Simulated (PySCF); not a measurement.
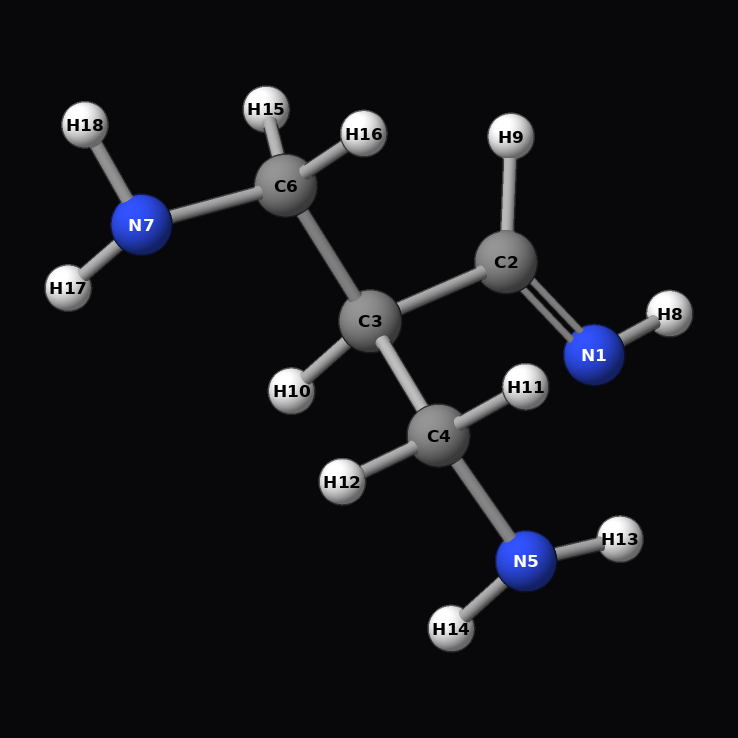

The questions are on isotropic NMR shieldings of the H atoms. Geometry: a frame of a GFN2-xTB molecular-dynamics simulation, not a minimum. Method: GIAO PBE0/pcSseg-1 NMR shielding, non-relativistic, gas phase (PySCF 2.14.0).

Question: Which H atom is the most shielded (lowest chemical shift)?

Answer: H17 (32.74 ppm).

Question: Which H atom is the least shielded (highest chemical shift)?

Answer: H8 (20.35 ppm).

Question: How wide is the range of H shifts?

Answer: 12.39 ppm.

List the isotropic NMR shieldings of the H atoms.

| atom | σ (ppm) |
| --- | --- |
| H8 | 20.35 |
| H9 | 23.14 |
| H10 | 30.41 |
| H11 | 27.44 |
| H12 | 28.48 |
| H13 | 29.13 |
| H14 | 30.35 |
| H15 | 27.09 |
| H16 | 28.35 |
| H17 | 32.74 |
| H18 | 30.71 |

The PBE0/pcSseg-1 NMR shielding run behind this (18 atoms in its input) took 20 s (wall time) on one thread of Intel Xeon Platinum 8375C, with a peak memory of 0.81 GiB. The host was shared with other jobs.
